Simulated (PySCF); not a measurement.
**C7H11N: NMR shielding calculation**

System: C7H11N.
Method: GIAO PBE0/pcSseg-1 NMR shielding, non-relativistic, gas phase (PySCF 2.14.0).

The geometry comes from this level: GFN2-xTB, MD frame at 1000 fs, 200 K. It belongs to a series of runs on one base structure; here: MD frame at 1000 fs, 200 K. Figures and captions count atoms from 1; the log counts them from 0 in places.

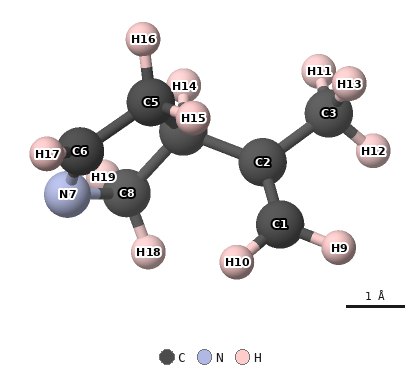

*The input geometry (ball-and-stick view, seen at a tilt; atoms are numbered from 1 in the order of the input).*

Bond lengths as drawn: C–C 1.29 to 1.54 Å, C–H 1.05 to 1.12 Å and C–N 1.25 to 1.42 Å.

### Input file
```
{"job": {"kind": "nmr", "xc": "PBE0", "basis": "pcSseg-1", "pop": false}, "charge": 0, "multiplicity": 1}
C      1.701700     1.459900     0.557500
C      1.398300     0.516400    -0.264300
C      2.385700     0.260100    -1.334500
C      0.117900    -0.250500    -0.312800
C     -0.968000     0.695400    -0.834400
C     -1.926000     0.662000     0.311800
N     -1.616700    -0.122700     1.232300
C     -0.354900    -0.743000     1.062300
H      2.647000     2.030700     0.602100
H      1.048800     1.734100     1.337400
H      2.333600    -0.707200    -1.839500
H      3.383100     0.233700    -0.885200
H      2.296300     1.020200    -2.059300
H      0.196900    -1.128900    -0.944300
H     -0.511800     1.709300    -0.919400
H     -1.367000     0.460100    -1.830000
H     -2.751300     1.348300     0.379400
H      0.278000    -0.532800     1.933700
H     -0.449000    -1.839700     1.072300
```

The first line tells a small driver script what to run in PySCF; the rest is the geometry in Å.

Run on 1 CPU thread, shared host.

Launch command:
```bash
OMP_NUM_THREADS=1 python <driver script> task.json out
```

### Output
```
coarse grid: 15488 points
cycle   1  E = -327.5070073396  dE =  1.300e+00  |g| = 4.734e-01  |ddm| = 3.931e+00
cycle   2  E = -327.4835273800  dE =  2.348e-02  |g| = 5.882e-01  |ddm| = 1.035e+00
cycle   3  E = -327.5641302369  dE = -8.060e-02  |g| = 1.310e-01  |ddm| = 6.102e-01
cycle   4  E = -327.5675178019  dE = -3.388e-03  |g| = 4.146e-02  |ddm| = 1.252e-01
cycle   5  E = -327.5679068662  dE = -3.891e-04  |g| = 5.596e-03  |ddm| = 4.712e-02
cycle   6  E = -327.5679130589  dE = -6.193e-06  |g| = 2.155e-03  |ddm| = 9.197e-03
final grid: 148544 points
cycle   7  E = -327.6153128970  dE = -4.497e-05  |g| = 9.260e-03  |ddm| = 3.825e-02
cycle   8  E = -327.6152993121  dE =  1.358e-05  |g| = 1.187e-02  |ddm| = 2.203e-02
cycle   9  E = -327.6153351742  dE = -3.586e-05  |g| = 1.739e-03  |ddm| = 1.292e-02
cycle  10  E = -327.6153359035  dE = -7.293e-07  |g| = 2.584e-04  |ddm| = 1.620e-03
cycle  11  E = -327.6153359187  dE = -1.514e-08  |g| = 6.658e-05  |ddm| = 3.194e-04
cycle  12  E = -327.6153359195  dE = -8.811e-10  |g| = 2.598e-05  |ddm| = 8.382e-05
```

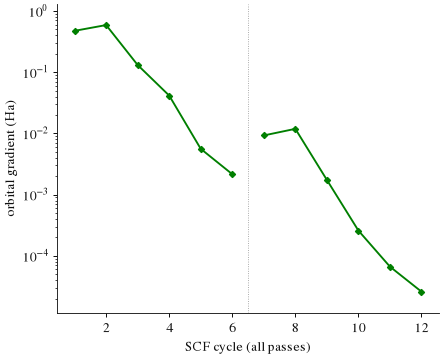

*Convergence of the self-consistent field: orbital gradient against the SCF cycle. The dotted line marks the change from a coarse to the final integration grid.*

The first 6 cycles use a coarse grid, the final grid takes over at cycle 7, and the field converges after 12 cycles in all.

```
converged SCF energy = -327.6153359195

GIAO shielding tensors (ppm)
atom      isotropic    diamagn.    paramagn.     s11        s22        s33       span
  0 C       79.583     255.592    -176.009    -21.257     97.358    162.650    183.907
  1 C       27.318     258.089    -230.771    -96.917     13.713    165.159    262.076
  2 C      161.120     244.508     -83.388    127.759    161.153    194.448     66.689
  3 C      144.727     249.125    -104.398    121.255    141.366    171.561     50.307
  4 C      127.657     253.637    -125.980     93.922    124.246    164.802     70.880
  5 C       24.671     254.962    -230.291    -69.761     38.273    105.501    175.262
  6 N     -128.692     329.630    -458.322   -510.860    -94.453    219.236    730.096
  7 C      113.893     247.993    -134.101     80.858    106.347    154.473     73.615
  8 H       26.171      30.118      -3.947     24.653     24.985     28.874      4.221
  9 H       27.927      34.482      -6.555     24.800     25.926     33.056      8.256
 10 H       30.395      29.886       0.510     26.415     29.576     35.195      8.780
 11 H       29.264      27.965       1.300     24.788     28.385     34.620      9.832
 12 H       29.897      29.034       0.863     26.107     28.301     35.284      9.177
 13 H       29.327      34.497      -5.170     25.219     28.091     34.671      9.452
 14 H       28.729      32.642      -3.914     24.380     29.816     31.989      7.609
 15 H       28.047      31.516      -3.469     24.587     26.563     32.991      8.403
 16 H       24.365      29.731      -5.366     22.732     23.621     26.741      4.009
 17 H       27.364      31.604      -4.239     24.443     27.405     30.245      5.802
 18 H       26.867      30.686      -3.820     22.985     26.059     31.556      8.571
```

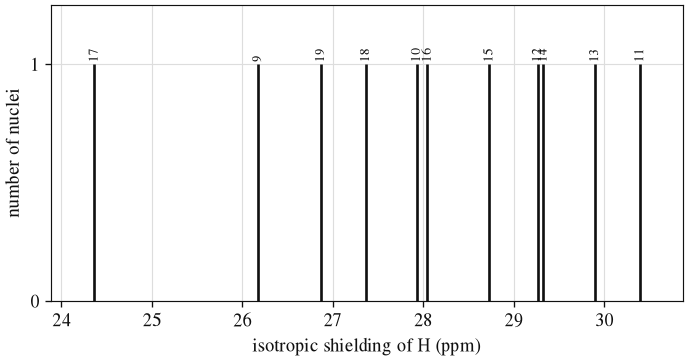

*Isotropic shieldings of the hydrogen nuclei in this fixed geometry, labelled by atom number; shielding grows to the right, so chemical shift grows to the left.*

The least shielded is H17 (24.4 ppm), the most shielded H11 (30.4 ppm).

### Summary

```json
{"quantity": "outcome", "value": "converged"}
{"quantity": "total energy", "value": "−327.615336 hartree"}
{"quantity": "HOMO", "value": "−6.82 eV"}
{"quantity": "LUMO", "value": "0.16 eV"}
{"quantity": "dipole moment", "value": "2.15 D"}
{"quantity": "isotropic shielding, C", "value": "24.7 to 161.1 ppm"}
{"quantity": "isotropic shielding, N", "value": "−128.7 ppm"}
{"quantity": "isotropic shielding, H", "value": "24.4 to 30.4 ppm"}
{"quantity": "wall time", "value": "70 s"}
{"quantity": "peak memory", "value": "0.96 GiB"}
```

Hardware: one thread of Intel Xeon at 2.5 GHz. The machine was shared with other jobs.
